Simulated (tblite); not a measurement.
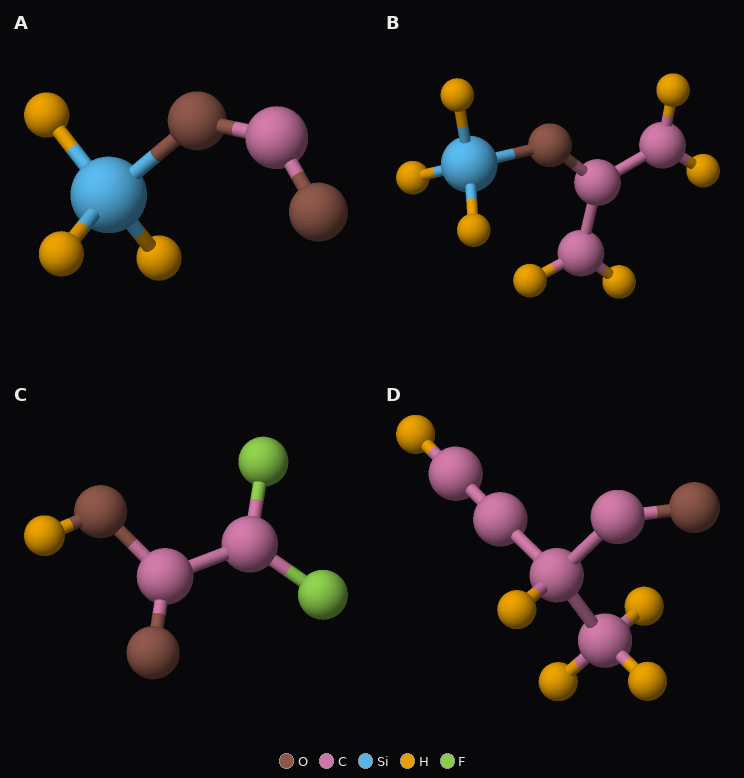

(Drawn from a calculation with tblite.)

State: neutral, doublet.

### Match each picture to its SMILES.
(1) O=[C]O[SiH3]
(2) [CH2]C(=C)O[SiH3]
(3) C#C[C@@H](C)[C]=O
(4) O=C(O)[C](F)F

A is (1), B is (2), C is (4), D is (3).

Time and hardware: 4 timed runs behind this (inputs of 7 to 12 atoms) took 0.08 to 0.24 s of wall time each, on one thread of various AMD EPYC and Arm Neoverse processors. The hosts were shared, so the times are rough.
